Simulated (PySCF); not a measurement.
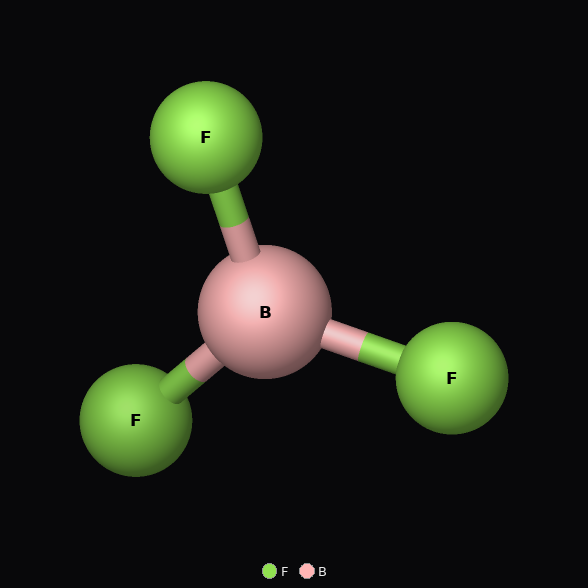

The computed structure is the end point of a PBE0-D3(BJ)/def2-TZVP optimisation. No frequency run is at hand to confirm it as a minimum. Level of theory: ωB97X-D/aug-cc-pVTZ, gas phase (PySCF 2.14.0). Excitations: vertical, linear response.

Computed properties:

The species is BF3 (`FB(F)F`).
- HOMO energy (Kohn–Sham orbital): −14.21 eV
- LUMO energy (Kohn–Sham orbital): 1.21 eV
- HOMO–LUMO gap: 15.42 eV
- mean static polarisability: 16.0 bohr³
- lowest vertical singlet excitation: 10.86 eV
- its oscillator strength: 0.000
- brightest of the 10 lowest singlets: 11.86 eV
- its oscillator strength: 0.04

The TDDFT wB97X-D/aug-cc-pVTZ run behind this (4 atoms in its input) took 19 s on one thread of AMD EPYC 9R45, with a peak memory of 0.62 GiB. The host was shared with other jobs, which can slow a run.
